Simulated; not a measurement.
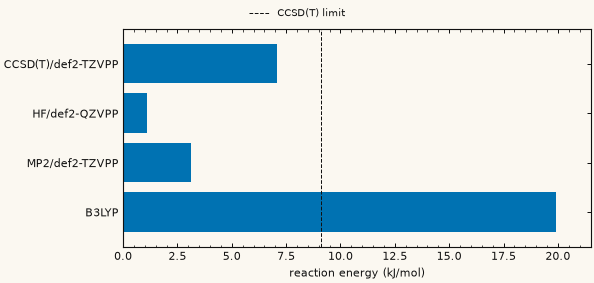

Electronic reaction energy of SnSiH₅F (F[SiH2][SnH3]) + SiNH₅ (N[SiH3]) → SnSiNH₇ ([SiH3][NH][SnH3]) + SiH₃F (F[SiH3]) (SMILES in brackets) at several levels (functionals in def2-TZVPP unless a basis is named), isolated molecules at PBE0-D4 triple-zeta geometries, minima by their frequencies, no zero-point or thermal terms. The line is frozen-core CCSD(T) at the basis limit (MP2 extrapolated from triple and quadruple zeta, plus CCSD(T) less MP2 in a smaller set). The distance of CCSD(T)/def2-TZVPP and MP2/def2-TZVPP to the limit includes basis error. Core potentials past Kr.

**What do zero-point energy and temperature add?**

Zero-point change −6.2 kJ/mol; at 298.15 K and 1 bar the CCSD(T) limit plus thermal terms gives an enthalpy of reaction of 2.4 and a free energy of 3.4 kJ/mol (harmonic PBE0-D4 modes, ideal gas).

**Which level comes closest to the line (CCSD(T) limit), and which misses most?**

Closest CCSD(T)/def2-TZVPP (7.1 kJ/mol), against 9.1 kJ/mol; farthest B3LYP (19.9 kJ/mol).

Note: outer-core shells are correlated without core-valence functions, which makes the correlated values less sure; spin-orbit coupling is left out, and with Sn it can shift these values.
